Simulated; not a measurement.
# Into the molecule: oligoyne with four units, direct metal-carbon ends, between Au electrodes

The density of states of oligoyne with four units, direct metal-carbon ends, between Au electrodes, layer by layer along the current (PBE). Dotted lines bound the molecule, the dashed one is the Fermi level; the scale's end colour stands for higher values too. Spin–orbit coupling is left out.

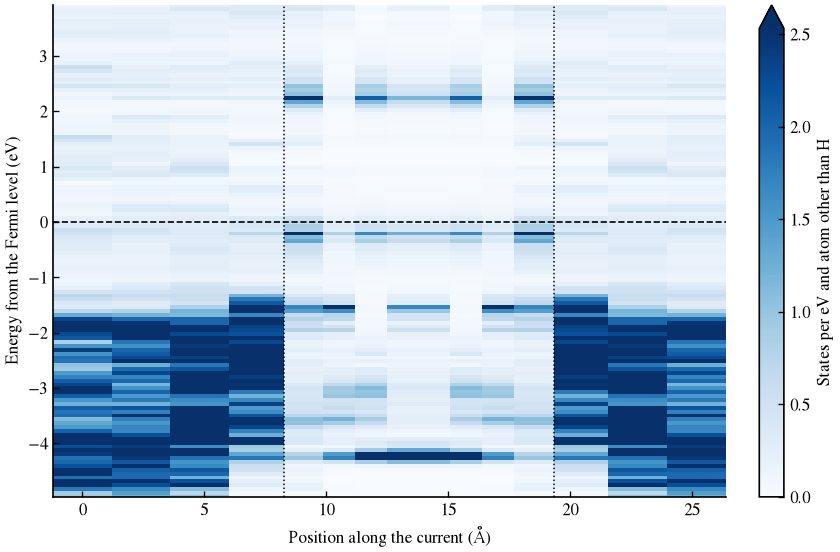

Within 0.15 eV of the Fermi level the electrodes' full layers have about 0.28 states per eV and atom. In the molecule's layers it is 0.21 to 0.61, counted for each atom other than hydrogen. How many electrons get through, the map alone doesn't tell. Semilocal functionals put a molecule's levels too close to the Fermi level, which as a rule makes such junctions conduct too well.

Unless a measurement is named, the values are calculated.

Run time: 69 min on 4 threads of Arm Neoverse V1, shared host (SCF, transmission and DOS, PBE, Au47C8, 55 atoms, k-mesh 4×4×1, cutoff 420 eV).
